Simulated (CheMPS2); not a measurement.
**CH2N2 (cyanamide) at DMRG/STO-6G**

Aim: the energy change on altering one bond length of CH2N2 (cyanamide) at DMRG/STO-6G, from 2 runs. 

The results are computed with CheMPS2 1.8.12.

2 further runs of the same task are left out: 1 that didn't finish, 1 set aside as unsound or not needed. Runs told in other sessions of the task aren't counted.

### Step 1. The structure to begin with

CH2N2 has 5 atoms, charge 0, and is taken as a singlet. SMILES: `N#CN`. Geometry: relaxed at GFN2-xTB.

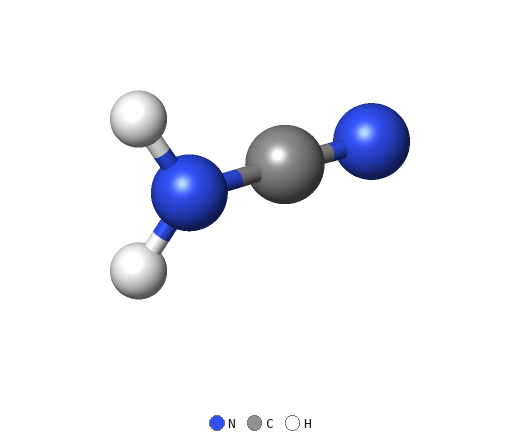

Viewed from a chosen angle; nitrogen blue, carbon grey, hydrogen white.

### Step 2. The energy at DMRG/STO-6G

Input file integrals.py:

```python
from pyscf import ao2mo, cc, dft, gto, mcscf, mp, scf
from pyscf.tools import fcidump

geom = """
N      0.454660    -1.269250     1.331150
C      0.207510    -0.517590     0.502220
N     -0.026290     0.317990    -0.492440
H     -0.895570     0.193760    -0.988780
H      0.259690     1.275090    -0.352160
"""
mol = gto.M(
    atom=geom,
    basis="sto-6g",
    charge=0,
    verbose=3,
    max_memory=2000,
)
print("nao: %d" % (mol.nao))
mf = scf.RHF(mol)
mf.conv_tol = 1e-10
mf.max_cycle = 200
mf.kernel()
if not mf.converged:
    mf = mf.newton().run(mf.mo_coeff, mf.mo_occ)
print(f"E(SCF): {mf.e_tot:.10f}")
# MP2, CCSD and CCSD(T) with the same frozen core
ref = mf
pt = mp.MP2(ref, frozen=3).run()
mycc = cc.CCSD(ref, frozen=3)
mycc.max_cycle = 150
mycc.kernel()
print("MP2 total energy: %.10f" % (pt.e_tot))
if mycc.converged:
    print("CCSD total energy: %.10f" % (mycc.e_tot))
    print(f"E(CCSD(T)): {mycc.e_tot + mycc.ccsd_t():.10f}")
    print(f"T1 diagnostic: {mycc.get_t1_diagnostic():.4f}")
# a few density functionals on the same geometry and basis
ks = dft.RKS(mol, xc="camb3lyp").set(conv_tol=1e-9, verbose=3).run()
if ks.converged:
    print(f"E(CAM-B3LYP): {ks.e_tot:.8f}")
ks = dft.RKS(mol, xc="m062x").set(conv_tol=1e-9, verbose=3).run()
if ks.converged:
    print(f"E(M06-2X): {ks.e_tot:.8f}")
ks = dft.RKS(mol, xc="hse06").set(conv_tol=1e-9, verbose=3).run()
if ks.converged:
    print(f"E(HSE06): {ks.e_tot:.8f}")
# rotate to MP2 natural orbitals
occ_no, mo = mcscf.addons.make_natural_orbitals(mp.MP2(mf, frozen=3).run())
mf.mo_coeff = mo
# write the integrals of the correlated orbitals
cas = mcscf.CASCI(mf, 14, 16)
h1, ecore = cas.get_h1eff()
fcidump.from_integrals("FCIDUMP", h1, cas.get_h2eff(), 14, 16, nuc=ecore, ms=0)
```

Input file dmrg.input:

```
FCIDUMP = FCIDUMP
GROUP = 0
MULTIPLICITY = 1
NELECTRONS = 16
IRREP = 0
EXCITATION = 0
SWEEP_STATES = 50, 100, 100
SWEEP_ENERGY_CONV = 1e-04, 1e-04, 1e-06
SWEEP_MAX_SWEEPS = 3, 4, 6
SWEEP_NOISE_PREFAC = 0.05, 0.005, 0.0
SWEEP_DVDSON_RTOL = 3e-04, 3e-04, 3e-05
NOCC = 0
NACT = 14
NVIR = 0
MOLCAS_FIEDLER = FALSE
PRINT_CORR = FALSE
TMP_FOLDER = .
```

Run with:

```sh
python integrals.py && chemps2 --file=dmrg.input
```

What it wrote:

```text
$ python integrals.py
nao: 17
converged SCF energy = -147.416909291306
E(SCF): -147.4169092913
E(RMP2) = -147.60508666269  E_corr = -0.188177371383619
E(SCS-RMP2) = -147.606471281365  E_corr = -0.189561990058334
E(CCSD) = -147.6233037438322  E_corr = -0.2063944525258467
MP2 total energy: -147.6050866627
CCSD total energy: -147.6233037438
CCSD(T) correction = -0.00306222092793157
E(CCSD(T)): -147.6263659648
T1 diagnostic: 0.0097
converged SCF energy = -148.175852888768
E(CAM-B3LYP): -148.17585289
converged SCF energy = -148.206927212498
E(M06-2X): -148.20692721
converged SCF energy = -148.113556025806
E(HSE06): -148.11355603
E(RMP2) = -147.60508666269  E_corr = -0.188177371383619
E(SCS-RMP2) = -147.606471281365  E_corr = -0.189561990058334

$ chemps2 --file=dmrg.input

Running chemps2 version 1.8.12 () with the following options:

   FCIDUMP            = FCIDUMP
   GROUP              = c1
   MULTIPLICITY       = 1
   NELECTRONS         = 16
   IRREP              = A
   EXCITATION         = 0
   SWEEP_STATES       = [ 50 ; 100 ; 100 ]
   SWEEP_ENERGY_CONV  = [ 0.0001 ; 0.0001 ; 1e-06 ]
   SWEEP_MAX_SWEEPS   = [ 3 ; 4 ; 6 ]
   SWEEP_NOISE_PREFAC = [ 0.05 ; 0.005 ; 0 ]
   SWEEP_DVDSON_RTOL  = [ 0.0003 ; 0.0003 ; 3e-05 ]
   NOCC               = [ 0 ]
   NACT               = [ 14 ]
   NVIR               = [ 0 ]
   MOLCAS_2RDM        =
   MOLCAS_3RDM        =
   MOLCAS_F4RDM       =
   MOLCAS_FOCK        =
   MOLCAS_FIEDLER     = FALSE
   MOLCAS_MPS         = FALSE
   MOLCAS_STATE_AVG   = FALSE
   PRINT_CORR         = FALSE
   TMP_FOLDER         = .

CheMPS2::Hamiltonian : Reading FCIDUMP file FCIDUMP
CheMPS2::Hamiltonian : Finished reading FCIDUMP file FCIDUMP

   CheMPS2: a spin-adapted implementation of DMRG for ab initio quantum chemistry

   Stats: nIt(DAVIDSON) = 8
Energy at sites (12, 13) is -142.700807529603
   Stats: nIt(DAVIDSON) = 17
Energy at sites (11, 12) is -143.500097712008
   Stats: nIt(DAVIDSON) = 14
Energy at sites (10, 11) is -144.888687137786
   Stats: nIt(DAVIDSON) = 15
Energy at sites (9, 10) is -145.492115456968
   Stats: nIt(DAVIDSON) = 22
Energy at sites (8, 9) is -147.446950979681
   Stats: nIt(DAVIDSON) = 5
Energy at sites (7, 8) is -147.476922363883
   Stats: nIt(DAVIDSON) = 4
Energy at sites (6, 7) is -147.456588277593
   Stats: nIt(DAVIDSON) = 4
Energy at sites (5, 6) is -147.457968867049
   Stats: nIt(DAVIDSON) = 5
Energy at sites (4, 5) is -147.460403283643
   Stats: nIt(DAVIDSON) = 5
Energy at sites (3, 4) is -147.462830131667
   Stats: nIt(DAVIDSON) = 3
Energy at sites (2, 3) is -147.462735062792
   Stats: nIt(DAVIDSON) = 1
Energy at sites (1, 2) is -147.462735062792
******************************************************************
***  Information on left sweep 0 of instruction 0:
***     Elapsed wall time        = 4.076244 seconds
***     Minimum energy           = -147.476922363883
***     Maximum discarded weight = 0
******************************************************************
   Stats: nIt(DAVIDSON) = 1
Energy at sites (0, 1) is -147.462735062792
   Stats: nIt(DAVIDSON) = 1
Energy at sites (1, 2) is -147.462735062792
   Stats: nIt(DAVIDSON) = 1
Energy at sites (2, 3) is -147.462735062792
   Stats: nIt(DAVIDSON) = 4
Energy at sites (3, 4) is -147.462830144195
   Stats: nIt(DAVIDSON) = 4
Energy at sites (4, 5) is -147.463016314597
   Stats: nIt(DAVIDSON) = 4
Energy at sites (5, 6) is -147.463097001456
   Stats: nIt(DAVIDSON) = 5
Energy at sites (6, 7) is -147.463610590575
   Stats: nIt(DAVIDSON) = 7
Energy at sites (7, 8) is -147.513682893916
   Stats: nIt(DAVIDSON) = 6
Energy at sites (8, 9) is -147.520849454356
   Stats: nIt(DAVIDSON) = 6
Energy at sites (9, 10) is -147.529840019971
   Stats: nIt(DAVIDSON) = 1
Energy at sites (10, 11) is -147.529839949085
   Stats: nIt(DAVIDSON) = 1
Energy at sites (11, 12) is -147.529839949085
******************************************************************
***  Information on right sweep 0 of instruction 0:
***     Elapsed wall time        = 1.261228 seconds
***     Minimum energy           = -147.529840019971
***     Maximum discarded weight = 2.45701099543454e-06
***     Energy difference with respect to previous leftright sweep = 147.529839949085
******************************************************************
[... 12 site updates ...]
******************************************************************
***  Information on left sweep 1 of instruction 0:
***     Elapsed wall time        = 0.792291 seconds
***     Minimum energy           = -147.601129780968
***     Maximum discarded weight = 0.000335237831727344
******************************************************************
[... 12 site updates ...]
******************************************************************
***  Information on right sweep 1 of instruction 0:
***     Elapsed wall time        = 0.585241 seconds
***     Minimum energy           = -147.614025904166
***     Maximum discarded weight = 0.000708752585248559
***     Energy difference with respect to previous leftright sweep = 0.0841856142076836
******************************************************************
[... 12 site updates ...]
******************************************************************
***  Information on left sweep 2 of instruction 0:
***     Elapsed wall time        = 0.443123 seconds
***     Minimum energy           = -147.616452927429
***     Maximum discarded weight = 0.00070333355432984
******************************************************************
[... 12 site updates ...]
******************************************************************
***  Information on right sweep 2 of instruction 0:
***     Elapsed wall time        = 0.397329 seconds
***     Minimum energy           = -147.619607362144
***     Maximum discarded weight = 0.000687513726422654
***     Energy difference with respect to previous leftright sweep = 0.00393130496883032
******************************************************************
***  Information on completed instruction 0:
***     The reduced virtual dimension DSU(2)               = 50
***     The total number of reduced MPS variables          = 8840
***     Minimum energy encountered during all instructions = -147.619607362144
***     Minimum energy encountered during the last sweep   = -147.619607362144
***     Maximum discarded weight during the last sweep     = 0.000687513726422654
******************************************************************
[... 12 site updates ...]
******************************************************************
***  Information on left sweep 0 of instruction 1:
***     Elapsed wall time        = 0.813898 seconds
***     Minimum energy           = -147.621859975455
***     Maximum discarded weight = 3.35388592726674e-05
******************************************************************
[... 12 site updates ...]
******************************************************************
***  Information on right sweep 0 of instruction 1:
***     Elapsed wall time        = 1.126605 seconds
***     Minimum energy           = -147.623209094206
***     Maximum discarded weight = 0.000178134940246344
***     Energy difference with respect to previous leftright sweep = 0.00505945219487103
******************************************************************
[... 12 site updates ...]
******************************************************************
***  Information on left sweep 1 of instruction 1:
***     Elapsed wall time        = 1.220531 seconds
***     Minimum energy           = -147.624063522002
***     Maximum discarded weight = 0.000290525129088495
******************************************************************
[... 12 site updates ...]
******************************************************************
***  Information on right sweep 1 of instruction 1:
***     Elapsed wall time        = 1.12327 seconds
***     Minimum energy           = -147.624547489243
***     Maximum discarded weight = 0.000281932276019437
***     Energy difference with respect to previous leftright sweep = 0.000658637240917415
******************************************************************
[... 12 site updates ...]
******************************************************************
***  Information on left sweep 2 of instruction 1:
***     Elapsed wall time        = 1.244575 seconds
***     Minimum energy           = -147.624573505212
***     Maximum discarded weight = 0.000280335505703186
******************************************************************
[... 12 site updates ...]
******************************************************************
***  Information on right sweep 2 of instruction 1:
***     Elapsed wall time        = 1.143644 seconds
***     Minimum energy           = -147.624883848202
***     Maximum discarded weight = 0.000294490760327675
***     Energy difference with respect to previous leftright sweep = 0.000277706607505479
******************************************************************
[... 12 site updates ...]
******************************************************************
***  Information on left sweep 3 of instruction 1:
***     Elapsed wall time        = 1.164682 seconds
***     Minimum energy           = -147.62488529175
***     Maximum discarded weight = 0.000292881904610701
******************************************************************
[... 12 site updates ...]
******************************************************************
***  Information on right sweep 3 of instruction 1:
***     Elapsed wall time        = 1.142586 seconds
***     Minimum energy           = -147.624971335269
***     Maximum discarded weight = 0.000300533510080744
***     Energy difference with respect to previous leftright sweep = 7.60268791282215e-05
******************************************************************
***  Information on completed instruction 1:
***     The reduced virtual dimension DSU(2)               = 100
***     The total number of reduced MPS variables          = 28291
***     Minimum energy encountered during all instructions = -147.624971335269
***     Minimum energy encountered during the last sweep   = -147.624971335269
***     Maximum discarded weight during the last sweep     = 0.000300533510080744
******************************************************************
[... 12 site updates ...]
******************************************************************
***  Information on left sweep 0 of instruction 2:
***     Elapsed wall time        = 1.589161 seconds
***     Minimum energy           = -147.624977029475
***     Maximum discarded weight = 0.000299234455075633
******************************************************************
[... 12 site updates ...]
******************************************************************
***  Information on right sweep 0 of instruction 2:
***     Elapsed wall time        = 1.529147 seconds
***     Minimum energy           = -147.625013865169
***     Maximum discarded weight = 0.000308381731172524
***     Energy difference with respect to previous leftright sweep = 1.76229559656349e-06
******************************************************************
[... 12 site updates ...]
******************************************************************
***  Information on left sweep 1 of instruction 2:
***     Elapsed wall time        = 1.537568 seconds
***     Minimum energy           = -147.624992448036
***     Maximum discarded weight = 0.000301955893090162
******************************************************************
[... 12 site updates ...]
******************************************************************
***  Information on right sweep 1 of instruction 2:
***     Elapsed wall time        = 1.539898 seconds
***     Minimum energy           = -147.624977720052
***     Maximum discarded weight = 0.000291878352488385
***     Energy difference with respect to previous leftright sweep = 2.1116795181797e-05
******************************************************************
[... 12 site updates ...]
******************************************************************
***  Information on left sweep 2 of instruction 2:
***     Elapsed wall time        = 1.530636 seconds
***     Minimum energy           = -147.624977239904
***     Maximum discarded weight = 0.000291591903673152
******************************************************************
[... 12 site updates ...]
******************************************************************
***  Information on right sweep 2 of instruction 2:
***     Elapsed wall time        = 1.535283 seconds
***     Minimum energy           = -147.624985689579
***     Maximum discarded weight = 0.000292797591962159
***     Energy difference with respect to previous leftright sweep = 4.23550983441601e-06
******************************************************************
[... 12 site updates ...]
******************************************************************
***  Information on left sweep 3 of instruction 2:
***     Elapsed wall time        = 1.490447 seconds
***     Minimum energy           = -147.624986767986
***     Maximum discarded weight = 0.000292905596517754
******************************************************************
[... 12 site updates ...]
******************************************************************
***  Information on right sweep 3 of instruction 2:
***     Elapsed wall time        = 1.518664 seconds
***     Minimum energy           = -147.624991025922
***     Maximum discarded weight = 0.000293608034095538
***     Energy difference with respect to previous leftright sweep = 1.52998805447169e-06
******************************************************************
[... 12 site updates ...]
******************************************************************
***  Information on left sweep 4 of instruction 2:
***     Elapsed wall time        = 1.521462 seconds
***     Minimum energy           = -147.624992690252
***     Maximum discarded weight = 0.000293904702965772
******************************************************************
[... 12 site updates ...]
******************************************************************
***  Information on right sweep 4 of instruction 2:
***     Elapsed wall time        = 1.540969 seconds
***     Minimum energy           = -147.624995377041
***     Maximum discarded weight = 0.000294362762807781
***     Energy difference with respect to previous leftright sweep = 8.21696090724799e-07
******************************************************************
***  Information on completed instruction 2:
***     The reduced virtual dimension DSU(2)               = 100
***     The total number of reduced MPS variables          = 28461
***     Minimum energy encountered during all instructions = -147.625013865169
***     Minimum energy encountered during the last sweep   = -147.624995377041
***     Maximum discarded weight during the last sweep     = 0.000294362762807781
******************************************************************
```

Run time: 42 s. Hardware: 1 thread of Arm Neoverse V1, shared host; peak memory 0.18 GiB.

[end of part 1 of 2]
